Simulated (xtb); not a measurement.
# C$_{8}$H$_{6}$O$_{3}$Ru: frequency calculation (part 1 of 2)

C$_{8}$H$_{6}$O$_{3}$Ru (RuCp(CO)2(CHO)), SMILES O=[CH][Ru+]1234(<-[C-]#[O+])(<-[C-]#[O+])<-[cH]5[cH]->1[cH]->2[cH-]->3[cH]->45, computed with GFN2-xTB (xtb 6.7.1).

The geometry was optimised with GFN2-xTB.

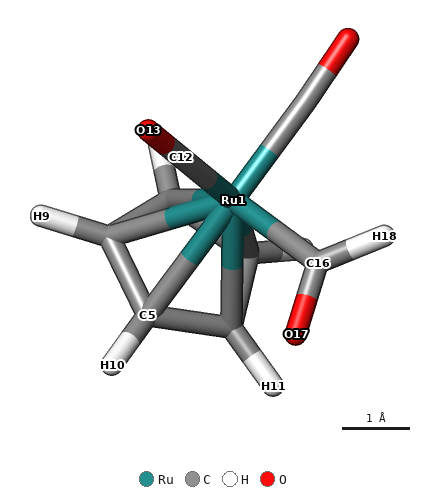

*The structure (stick view, seen at a tilt; atoms are numbered from 1 in the order of the input). Sticks mark near contacts.*

**Input (coord)**
```
$coord
      0.126536061305      0.402266000149     -1.108947981714  ru
     -2.111561074396      0.737163263955      2.480926942715  c
     -0.012321014333      2.421268288961      2.757261593919  c
      2.209429990390      0.974210509028      2.662057191760  c
      1.510911625683     -1.627488830311      2.393092472442  c
     -1.150805415375     -1.763927056509      2.426446138542  c
     -4.063780441963      1.241512269357      2.837801721351  h
     -0.136419328937      4.418727699951      3.170695875465  h
      4.103200128922      1.658442544233      3.018837484090  h
      2.779881615631     -3.215387898312      2.611960552196  h
     -2.261605328691     -3.477908651545      2.519193896739  h
      2.838841070719      0.396899177955     -3.330869061788  c
      4.518391855764      0.400300684979     -4.696782001929  o
     -1.615148918718      2.725740962160     -3.059957924562  c
     -2.667235041342      4.265187452325     -4.161932816876  o
     -1.137086003710     -2.558254535735     -3.183810574769  c
     -0.421975843629     -4.604374394434     -2.548050014662  o
     -2.509253937323     -2.394339691685     -4.787961287442  h
$end
```

**File .CHRG**
```
0
```

**File .UHF**
```
0
```

**File xtb.inp**
```
$hess
   step=0.002
$end
```

Command:
```bash
xtb coord --input xtb.inp --gfn 2 --hess | tee out.txt
```

**Log**
```
* xtb version 6.7.1
   ID    Z sym.   atoms
    1   44 ru     1
    2    6 c      2-6, 12, 14, 16
    3    1 h      7-11, 18
    4    8 o      13, 15, 17

           -------------------------------------------------
          |                Calculation Setup                |
           -------------------------------------------------

          program call               : xtb coord --input xtb.inp --gfn 2 --hess
          coordinate file            : coord
          omp threads                :                     1

molecular fragmentation (1/2 indicates fragments):
111111111111111222
# atoms in fragment 1/2:    15     3
 fragment masses (1/2) :      222.18       29.02
CMA distance (Bohr)    :   5.025
constraining FC (au)   :  0.0500

           -------------------------------------------------
          |                 G F N 2 - x T B                 |
           -------------------------------------------------

      * Hamiltonian:
        H0-scaling (s, p, d)           1.850000    2.230000    2.230000
        zeta-weighting                 0.500000
      * Dispersion:
        s8                             2.700000
        a1                             0.520000
        a2                             5.000000
        s9                             5.000000
      * Repulsion:
        kExp                           1.500000    1.000000
        rExp                           1.000000
      * Coulomb:
        alpha                          2.000000
        third order                    shell-resolved
        anisotropic                    true
        a3                             3.000000
        a5                             4.000000
        cn-shift                       1.200000
        cn-exp                         4.000000
        max-rad                        5.000000

          ...................................................
          :                      SETUP                      :
          :.................................................:
          :  # basis functions                  60          :
          :  # atomic orbitals                  59          :
          :  # shells                           31          :
          :  # electrons                        64          :
          :  max. iterations                   250          :
          :  Hamiltonian                  GFN2-xTB          :
          :  restarted?                      false          :
          :  GBSA solvation                  false          :
          :  PC potential                    false          :
          :  electronic temp.          300.0000000     K    :
          :  accuracy                    1.0000000          :
          :  -> integral cutoff          0.2500000E+02      :
          :  -> integral neglect         0.1000000E-07      :
          :  -> SCF convergence          0.1000000E-05 Eh   :
          :  -> wf. convergence          0.1000000E-03 e    :
          :  Broyden damping             0.4000000          :
          :  net charge                          0          :
          :  unpaired electrons                  0          :
          ...................................................

 iter      E             dE          RMSdq      gap      omega  full diag
   1    -33.7629708 -0.337630E+02  0.116E+01    3.31       0.0  T
   2    -28.6418868  0.512108E+01  0.181E+01    0.53       1.0  T
   3    -35.4554835 -0.681360E+01  0.620E+00    3.28       1.0  T
   4    -35.8748332 -0.419350E+00  0.360E+00    3.09       1.0  T
   5    -36.0061954 -0.131362E+00  0.141E+00    2.82       1.0  T
   6    -36.0135326 -0.733716E-02  0.477E-01    2.84       1.0  T
   7    -36.0142688 -0.736170E-03  0.257E-01    2.85       1.0  T
   8    -36.0144355 -0.166728E-03  0.925E-02    2.85       1.0  T
   9    -36.0144637 -0.281705E-04  0.798E-02    2.85       1.0  T
  10    -36.0145090 -0.453594E-04  0.267E-02    2.85       1.0  T
  11    -36.0145097 -0.662811E-06  0.102E-02    2.85       2.3  T
  12    -36.0145097 -0.284800E-07  0.490E-03    2.85       4.8  T
  13    -36.0145098 -0.118326E-06  0.298E-03    2.85       7.9  T
  14    -36.0145099 -0.827069E-07  0.784E-04    2.85      30.1  T
  15    -36.0145099  0.421785E-08  0.736E-04    2.85      32.0  T

   *** convergence criteria satisfied after 15 iterations ***

         #    Occupation            Energy/Eh            Energy/eV
      -------------------------------------------------------------
         1        2.0000           -0.7785443             -21.1853
       ...           ...                  ...                  ...
        26        2.0000           -0.4795652             -13.0496
        27        2.0000           -0.4228755             -11.5070
        28        2.0000           -0.4214412             -11.4680
        29        2.0000           -0.4010345             -10.9127
        30        2.0000           -0.3906301             -10.6296
        31        2.0000           -0.3840101             -10.4494
        32        2.0000           -0.3797170             -10.3326 (HOMO)
        33                         -0.2749979              -7.4831 (LUMO)
        34                         -0.2659431              -7.2367
        35                         -0.2552414              -6.9455
        36                         -0.2482374              -6.7549
        37                         -0.2376462              -6.4667
       ...                                ...                  ...
        59                          1.8774484              51.0880
      -------------------------------------------------------------
                  HL-Gap            0.1047190 Eh            2.8495 eV
             Fermi-level           -0.3273574 Eh           -8.9078 eV

 SCC (total)                   0 d,  0 h,  0 min,  0.052 sec
 SCC setup                      ...        0 min,  0.000 sec (  0.359%)
 Dispersion                     ...        0 min,  0.000 sec (  0.480%)
 classical contributions        ...        0 min,  0.000 sec (  0.336%)
 integral evaluation            ...        0 min,  0.006 sec ( 11.757%)
 iterations                     ...        0 min,  0.029 sec ( 56.178%)
 molecular gradient             ...        0 min,  0.016 sec ( 29.823%)
 printout                       ...        0 min,  0.000 sec (  0.652%)

         :::::::::::::::::::::::::::::::::::::::::::::::::::::
         ::                     SUMMARY                     ::
         :::::::::::::::::::::::::::::::::::::::::::::::::::::
         :: total energy             -35.560268546991 Eh    ::
         :: gradient norm              0.000067083468 Eh/a0 ::
         :: HOMO-LUMO gap              2.849549875338 eV    ::
         ::.................................................::
         :: SCC energy               -36.014369483040 Eh    ::
         :: -> isotropic ES            0.018665250906 Eh    ::
         :: -> anisotropic ES          0.002933561396 Eh    ::
         :: -> anisotropic XC          0.010269259064 Eh    ::
         :: -> dispersion             -0.019146155805 Eh    ::
         :: repulsion energy           0.454100936049 Eh    ::
         :: add. restraining           0.000000000000 Eh    ::
         :: total charge              -0.000000000000 e     ::
         :::::::::::::::::::::::::::::::::::::::::::::::::::::

           -------------------------------------------------
          |                Numerical Hessian                |
           -------------------------------------------------
step length          :   0.00200
SCC accuracy         :   0.30000
Hessian scale factor :   1.00000
frozen atoms in %    :   0.00000    0
RMS gradient         :   0.00006
estimated CPU  time      0.07 min

writing file <hessian>.

 projected vibrational frequencies (cm⁻¹)
eigval :       -0.00    -0.00    -0.00     0.00     0.00     0.00
eigval :       35.96    61.69    66.74    74.27    87.16   116.48
eigval :      144.72   225.97   270.73   293.77   304.01   371.22
eigval :      410.20   452.17   464.74   526.82   536.72   540.80
eigval :      554.86   591.04   749.98   770.03   785.55   787.79
eigval :      794.46   804.47   830.08   839.07  1013.77  1030.98
eigval :     1057.27  1059.11  1146.16  1204.17  1300.74  1344.51
eigval :     1348.62  1392.93  1417.38  1762.23  2057.87  2107.32
eigval :     2609.82  3051.54  3061.40  3071.05  3077.77  3079.63
           -------------------------------------------------
          |                Property Printout                |
           -------------------------------------------------

    * Orbital Energies and Occupations

         #    Occupation            Energy/Eh            Energy/eV
      -------------------------------------------------------------
         1        2.0000           -0.7785448             -21.1853
       ...           ...                  ...                  ...
        20        2.0000           -0.5093341             -13.8597
        21        2.0000           -0.4990118             -13.5788
        22        2.0000           -0.4966083             -13.5134
        23        2.0000           -0.4884361             -13.2910
        24        2.0000           -0.4838026             -13.1649
        25        2.0000           -0.4805601             -13.0767
        26        2.0000           -0.4795637             -13.0496
        27        2.0000           -0.4228734             -11.5070
        28        2.0000           -0.4214392             -11.4679
        29        2.0000           -0.4010326             -10.9127
        30        2.0000           -0.3906275             -10.6295
        31        2.0000           -0.3840079             -10.4494
        32        2.0000           -0.3797154             -10.3326 (HOMO)
        33                         -0.2750000              -7.4831 (LUMO)
        34                         -0.2659432              -7.2367
        35                         -0.2552420              -6.9455
        36                         -0.2482404              -6.7550
        37                         -0.2376481              -6.4667
        38                         -0.2204060              -5.9976
        39                         -0.2056392              -5.5957
        40                         -0.1750740              -4.7640
        41                         -0.1698548              -4.6220
        42                          0.0879646               2.3936
        43                          0.0928193               2.5257
       ...                                ...                  ...
        59                          1.8774477              51.0880
      -------------------------------------------------------------
                  HL-Gap            0.1047155 Eh            2.8495 eV
             Fermi-level           -0.3273577 Eh           -8.9079 eV

     #   Z          covCN         q      C6AA      α(0)
     1  44 ru       6.637    -0.285   319.808    30.080
     2   6 c        3.810    -0.013    20.796     6.491
     3   6 c        3.738    -0.013    20.891     6.522
     4   6 c        3.754    -0.006    20.732     6.493
     5   6 c        3.791    -0.010    20.760     6.489
     6   6 c        3.752    -0.004    20.701     6.488
     7   1 h        0.925     0.051     2.302     2.373
     8   1 h        0.925     0.052     2.289     2.366
     9   1 h        0.925     0.053     2.281     2.362
    10   1 h        0.925     0.057     2.229     2.335
    11   1 h        0.925     0.058     2.224     2.332
    12   6 c        1.784     0.192    26.647     8.344
    13   8 o        0.857    -0.139    17.106     5.545
    14   6 c        1.783     0.181    26.875     8.380
    15   8 o        0.857    -0.143    17.170     5.556
    16   6 c        2.686     0.176    24.214     8.053
    17   8 o        0.878    -0.265    19.155     5.868
    18   1 h        0.920     0.057     2.239     2.340

 Mol. C6AA /au·bohr⁶  :       5989.315970
 Mol. C8AA /au·bohr⁸  :     222566.816813
 Mol. α(0) /au        :        118.416233

Wiberg/Mayer (AO) data.
largest (>0.10) Wiberg bond orders for each atom

 ---------------------------------------------------------------------------
     #   Z sym  total        # sym  WBO       # sym  WBO       # sym  WBO
```

Time and hardware: the xtb run behind this (18 atoms in its input) needed 4 s (wall time) on one thread of Intel Xeon at 2.5 GHz (Skylake/Cascade Lake). The host was shared, so the time is rough.
